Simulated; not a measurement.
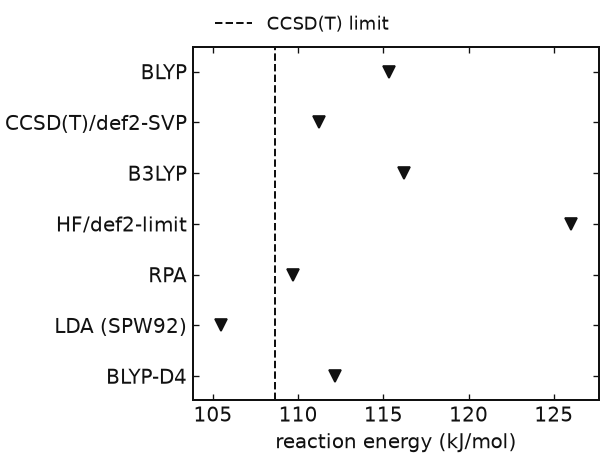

Electronic reaction energy of Si₂H₅O₂Cl (O[SiH2]O[SiH2]Cl) + CH₄ (C) → CH₇ClOSi₂ (C[SiH2]O[SiH2]Cl) + H₂O (O) (SMILES in brackets) at several levels (functionals in def2-TZVPP unless a basis is named), isolated molecules at PBE0-D4 triple-zeta geometries, minima by their frequencies, no zero-point or thermal terms. The line is frozen-core CCSD(T) at the basis limit (MP2 extrapolated from triple and quadruple zeta, plus CCSD(T) less MP2 in a smaller set). RPA holds a correlation term that converges slowly with the basis, so part of the distance to the limit is basis error. No dispersion term is added to BLYP and B3LYP. The distance of CCSD(T)/def2-SVP to the limit includes basis error.

> What range do the values span, the line included?

From 105.5 kJ/mol (LDA (SPW92)) to 126.0 kJ/mol (HF/def2-limit).

> Give the values.

| level | kJ/mol | less CCSD(T) limit |
| --- | --- | --- |
| BLYP | 115.3 | 6.7 |
| CCSD(T)/def2-SVP | 111.2 | 2.6 |
| B3LYP | 116.2 | 7.6 |
| HF/def2-limit | 126.0 | 17.4 |
| RPA | 109.7 | 1.1 |
| LDA (SPW92) | 105.5 | −3.2 |
| BLYP-D4 | 112.1 | 3.5 |
| CCSD(T) limit | 108.6 | 0.0 |

Known limits of this run: one conformer of each flexible molecule.
